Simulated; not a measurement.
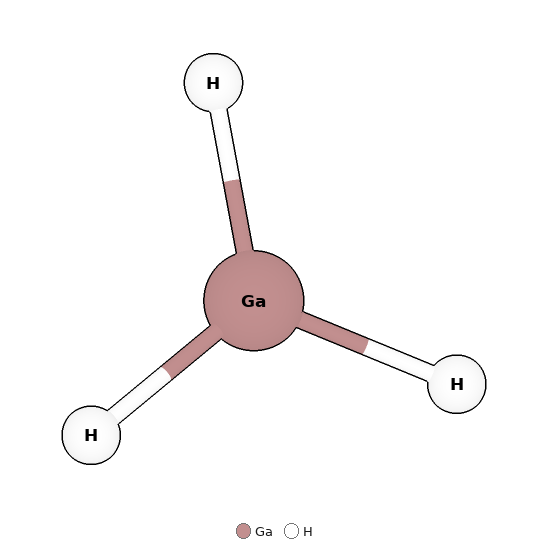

Sticks follow a distance rule. Harmonic vibrations computed with RKS PBE0-D4/def2-TZVP at a stationary point of the same level.

How many imaginary frequencies does it have?

A minimum: no imaginary frequency, and the lowest mode lies at 724 cm⁻¹.

List the wavenumbers.

6 modes: 724, 760, 760, 1978, 1979, 1979 cm⁻¹.

A run of the PBE0-D4/def2-TZVP vibrational analysis behind this (4 atoms in its input) took 5.5 s of wall time on 4 threads of Arm Neoverse V1. The host was shared, so the time is rough. The program was a development build.
